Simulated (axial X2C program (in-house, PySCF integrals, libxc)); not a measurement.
## Run report: BhO, relativistic diatomic calculation

BhO. The reference is closed-shell BhO⁻; the roots are the vertical energies to take an electron from it, which leaves states of BhO. The distance is the PBE0 minimum at charge −1. Computed at this level: EOM-IP-CCSD, two-component X2C with atomic mean-field Coulomb and Gaunt terms, Bh dyall-acv3z, O dyall-av3z (cores contracted) (axial X2C program (in-house, PySCF integrals, libxc)).

## The input
```
{"zs": [107, 8], "q": 0, "bas": ["dyall-acv3z", "dyall-av3z"], "r0": 1.85, "eom": "ip", "rq": -1, "thr": -1.0, "nmax": 95, "grid": [1, 0.96, 1.045, 0.92, 1.09, 1.15]}
```

The line is the task of a batch: nuclear charges, charge, bases, a first guess of the distance and further settings. This report covers the levels named above. The log is that of the reference distance 1.751 Å.

Launched within a batch (the task file carries these settings):
```bash
python <driver script> task.json out
```

## The program's output
```
two-component X2C + atomic mean field  HF
basis functions 284  fitting functions 1276  grid points 5076
iter        total energy     max residual
   1     -41773.079473401     1.75e+00
   2     -41773.136254422     1.85e-02
   3     -41773.137038941     1.21e-02
   4     -41773.140633223     3.02e-03
   5     -41773.141152051     1.57e-03
   6     -41773.141352881     1.47e-03
   7     -41773.141558527     1.21e-03
   8     -41773.141660019     9.73e-04
   9     -41773.141755038     6.31e-04
  10     -41773.141789591     4.05e-04
  11     -41773.141806066     2.42e-04
  12     -41773.141814405     8.98e-05
  13     -41773.141816262     5.24e-05
  14     -41773.141816617     2.15e-05
  15     -41773.141816663     4.21e-06
  16     -41773.141816664     1.56e-06
converged
one-electron -56814.01771252  Coulomb 15485.85684519  exact exchange -650.92075282  xc functional 0.00000000  nuclear repulsion 258.69542693  atomic mean-field constant -52.75562344
correlated 14  virtual 352  natural virtual 92  E(MP2) -0.508392889  MP2 remainder -0.048087232
iter   CCSD correlation   residual
   1     -0.416515807   2.85e-01
   2     -0.441204636   1.83e-01
   3     -0.449663648   6.83e-02
   4     -0.450831029   3.44e-02
   5     -0.451247184   2.03e-02
   6     -0.451546635   1.43e-02
   7     -0.451644114   1.01e-02
   8     -0.451797405   6.67e-03
   9     -0.451840987   4.81e-03
  10     -0.451834135   3.23e-03
  11     -0.451892486   2.00e-03
  12     -0.451846151   1.28e-03
  13     -0.451878398   7.66e-04
  14     -0.451866703   4.48e-04
  15     -0.451866444   2.67e-04
  16     -0.451869105   1.63e-04
  17     -0.451867150   1.15e-04
  18     -0.451867509   8.53e-05
  19     -0.451866729   6.63e-05
  20     -0.451866025   5.14e-05
  21     -0.451866190   4.05e-05
  22     -0.451865240   3.27e-05
  23     -0.451865284   2.57e-05
  24     -0.451864936   1.81e-05
  25     -0.451864598   1.20e-05
  26     -0.451864692   8.11e-06
  27     -0.451864543   5.66e-06
  28     -0.451864578   3.89e-06
  29     -0.451864632   2.83e-06
  30     -0.451864577   2.04e-06
  31     -0.451864616   1.54e-06
  32     -0.451864610   1.17e-06
(T) -0.03196166209855281  T1 0.0580  D1 0.1062  max T2 0.150
EOM-IP-CCSD roots
2*Omega      energy/Eh   energy/eV  one-particle weight
    1       0.11716683      3.1883      0.108
    1       0.12376568      3.3678      0.466
    1       0.15624938      4.2518      0.031
    1       0.19863731      5.4052      0.024
    3       0.06206347      1.6888      0.907
    3       0.14811559      4.0304      0.002
    3       0.18229514      4.9605      0.003
    5       0.02342108      0.6373      0.920
```

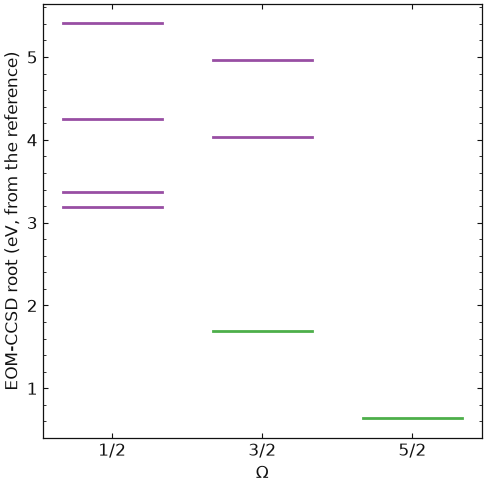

Fig. 1: EOM-CCSD roots by Ω at 1.75 Å; roots whose one-particle weight is under 0.8 have the second colour. The lowest has Ω = 5/2 and lies at 0.637 eV, with one-particle weight 0.92. 6 of the 8 roots are less well described at this level.

## Results in brief

- outcome: converged
- HF energy of the reference BhO⁻: −41773.14182 hartree
- MP2 energy of the reference BhO⁻: −41773.65021 hartree
- CCSD energy of the reference BhO⁻ (with the MP2 share of the virtual spinors left out of the coupled-cluster step): −41773.64177 hartree
- CCSD(T) energy of the reference BhO⁻: −41773.67373 hartree
- T1 diagnostic (spinor form; for a closed shell √2 times the usual value): 0.058
- hardware: 1 thread of Intel Xeon @ 2.90GHz (Ice Lake), 128 GiB of memory available, shared host
- wall time: 48 s
- peak memory: 0.93 GiB
